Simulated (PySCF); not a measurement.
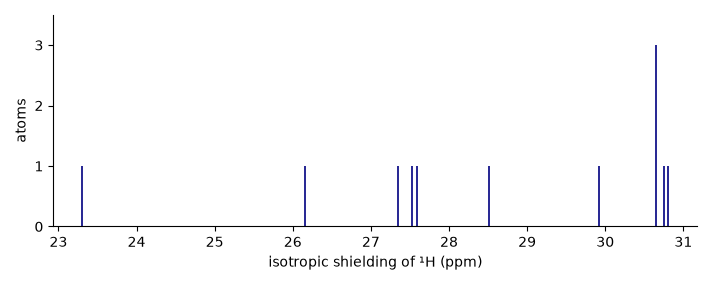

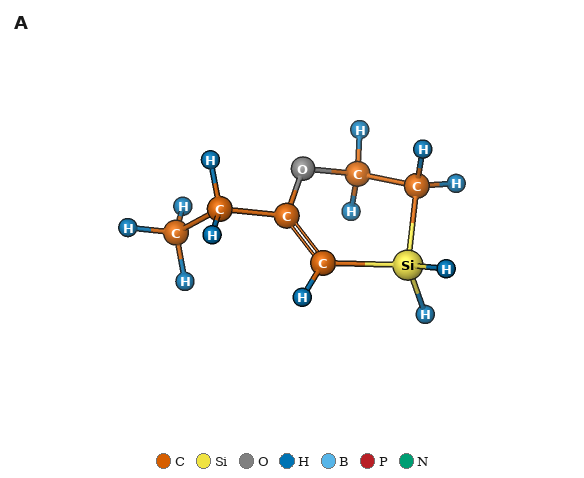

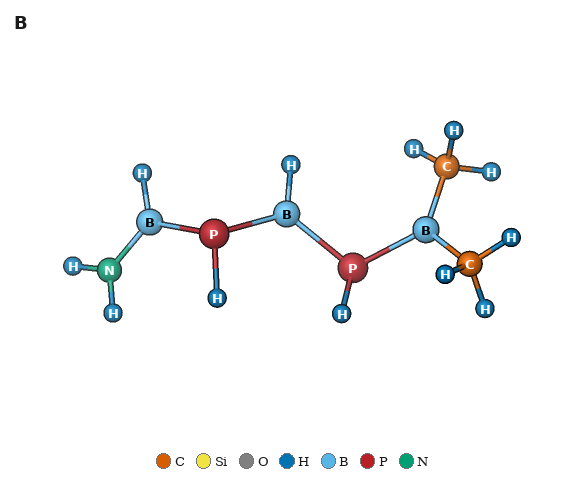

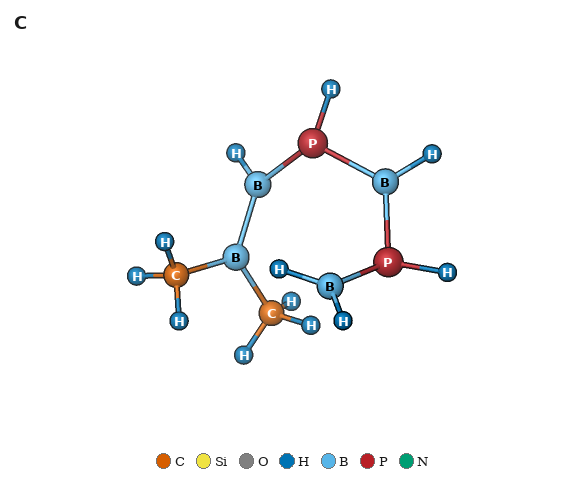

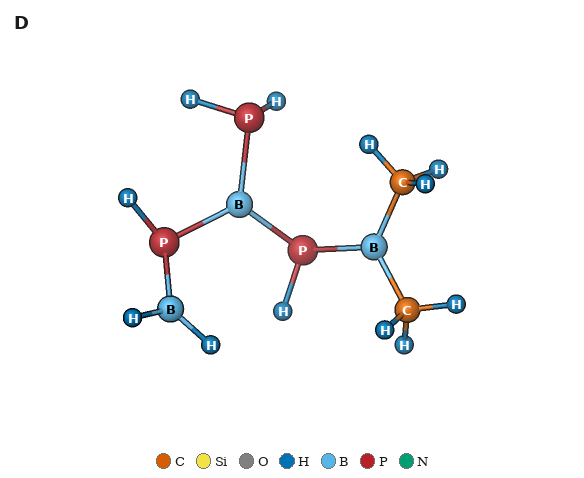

The sticks are computed shieldings of one of the molecules, for one fixed geometry (GFN2-xTB) with near-equal lines merged to their mean. Low shielding means a high chemical shift. Method: GIAO PBE0/pcSseg-1 NMR shielding, non-relativistic, gas phase (PySCF 2.14.0).

**Which molecule gives this pattern?**

B, `CB(C)PBPBN`. Its 12 H atoms give lines at 23.31, 26.16, 27.35, 27.52, 27.59, 28.52, 29.93, 30.65 (3 atoms), 30.75, 30.80 ppm.

The geometry is semi-empirical. Around B, P, Si such bond lengths and angles can be off by a tenth of an ångström or more and by several degrees, and values that hang on the shape move with them.

Time and hardware: 4 timed runs behind this (PBE0/pcSseg-1 NMR shielding; inputs of 20 atoms) took 28 to 41 s of wall time each, on one thread of Intel Xeon 6975P-C. The hosts were shared with other jobs.
